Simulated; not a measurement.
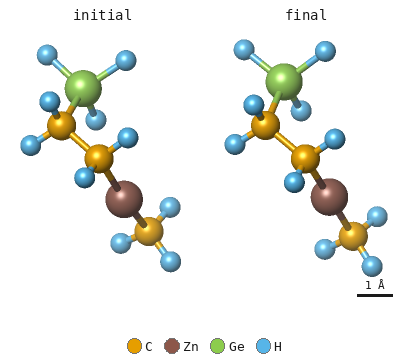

The structure of C$_{3}$H$_{10}$GeZn before (left) and after (right) a relaxation, at one scale.

A ball-and-stick model, seen from a free direction.

The start comes from GFN2-xTB.

Level of theory: RKS PBE0-D4/def2-TZVP. Settings: force threshold 0.005 eV/Å; at most 150 steps.

> What changed between the two?

The atom that moves furthest after the best rigid fit is an H atom (0.37 Å). By element the largest moves are H 0.37 Å, C 0.24 Å, Ge 0.23 Å, Zn 0.18 Å. Near-neighbour distances that change, for instance: Ge–Zn 3.424 → 3.556 Å, C–Zn 2.047 → 1.943 Å, C–Zn 2.060 → 1.963 Å, Ge–H 1.499 → 1.540 Å. Bond angles that change, for instance: Zn–C–H 115.7° → 107.8°, Zn–C–C 108.9° → 115.6°, C–Zn–C 172.2° → 178.5°. After 12 geometry steps the energy has fallen by 22.9 kJ/mol. The largest force component goes from 0.83 to 0.0018 eV/Å.

Time and hardware: the PBE0-D4/def2-TZVP relaxation behind this (15 atoms in its input) needed 27 s of wall time on one NVIDIA H100 GPU, with 2 threads of AMD EPYC 7R13. The host and GPU were shared with other jobs. The program was a development build.
